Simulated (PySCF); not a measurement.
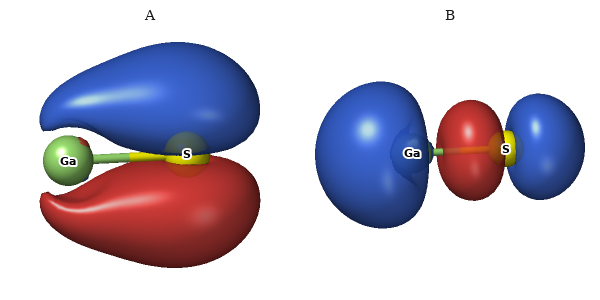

GaS (doublet). Two frontier α-spin orbitals, each drawn at the value that holds 80 % of its norm (blue and red are the two phases), in no order; of a degenerate pair one member is drawn.

Theory: PBE0/def2-TZVPP, non-relativistic Hamiltonian with scalar-relativistic core potentials where named, at a bond length of 2.077 Å (PySCF).

### Label each orbital by symmetry, say whether it is occupied, and order them by energy.

Orbital B: σ, occupied in this spin, −7.59 eV; shared between the atoms (Ga 60 %, S 40 %).
Orbital A: π, occupied in this spin, −7.30 eV; mainly on S (85 %).
